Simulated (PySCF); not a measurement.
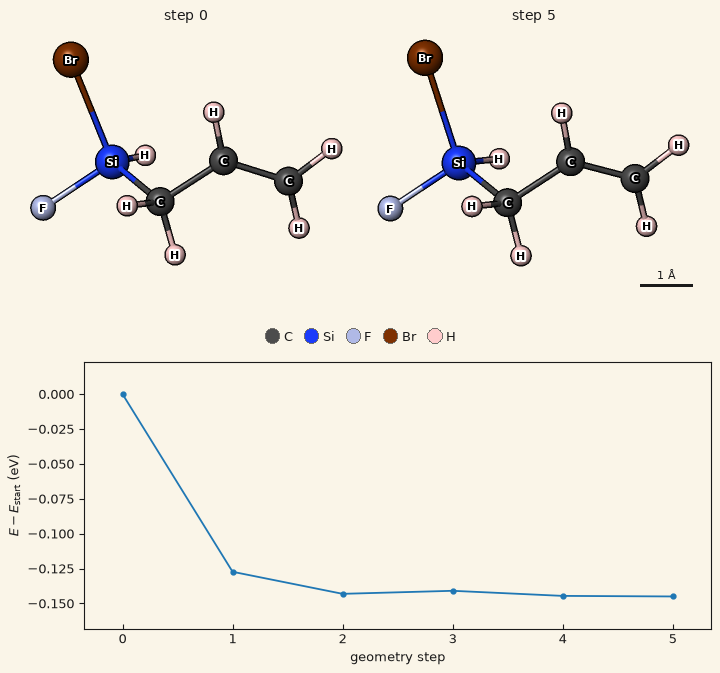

First and last geometry of a relaxation of C₃H₆BrFSi, with the history of the run. The picture is a ball-and-stick view, seen at a tilt.

The start comes from GFN2-xTB. Its atoms were then displaced at random by about 0.01 Å.

These are results of PBE0-D3(BJ)/def2-SVP geometry optimisation, gas phase in PySCF 2.14.0, density-fitted response routines, not measurements. 

> What do the curves and the structures tell?

It converged. An H atom moves most after the best rigid fit: 0.14 Å. Largest moves by element: H 0.14 Å, Br 0.12 Å, C 0.07 Å, Si 0.04 Å, F 0.02 Å. Some distances before and after: C–H 1.046 → 1.095 Å, H–Si 1.435 → 1.483 Å, C–Si 1.846 → 1.867 Å, C–C 1.350 → 1.335 Å. Bond angles that change, for instance: C–Si–H 119.1° → 113.6°, F–Si–Br 103.7° → 107.7°, Si–C–H 111.0° → 107.7°. The energy falls by 0.145 eV in 5 geometry steps. Cost: 68 s on 1 thread of Arm Neoverse V1, with other jobs on the host.

```json
{"step": "0", "E − E(0), eV": "0.0000"}
{"step": "1", "E − E(0), eV": "-0.1273"}
{"step": "2", "E − E(0), eV": "-0.1431"}
{"step": "3", "E − E(0), eV": "-0.1409"}
{"step": "4", "E − E(0), eV": "-0.1446"}
{"step": "5", "E − E(0), eV": "-0.1450"}
```
